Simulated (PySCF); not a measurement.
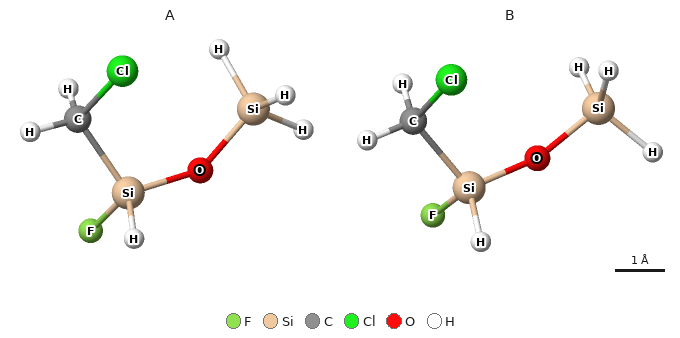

Two geometries of CH6ClFOSi2, drawn at one scale. One is the start of a relaxation, the other its converged end. A ball-and-stick model, seen from a free direction.

These are results of PBE0-D3(BJ)/def2-SVP geometry optimisation, gas phase (PySCF 2.14.0, density-fitted response routines), not measurements. 

### Which geometry has the lower energy?

Structure A is the relaxed one. The start comes from GFN2-xTB. Over 20 geometry steps the energy falls by 0.205 eV. An H atom moves most after the best rigid fit: 0.94 Å. Largest moves by element: H 0.94 Å, Cl 0.48 Å, F 0.36 Å, O 0.26 Å, C 0.23 Å, Si 0.17 Å. Among the contacts that change: O–Si 1.596 → 1.633 Å, H–Si 1.445 → 1.480 Å, O–Si 1.636 → 1.666 Å, H–Si 1.460 → 1.490 Å. Bond angles that change, for instance: Si–O–Si 162.7° → 146.3°, O–Si–H 103.6° → 107.5°, H–Si–H 113.3° → 109.4°. Among other motions, groups turn about O–Si by about 35°. The run took 2.7 min on 1 thread of Intel(R) Xeon(R) Platinum 8259CL CPU @ 2.50GHz, on a shared host.
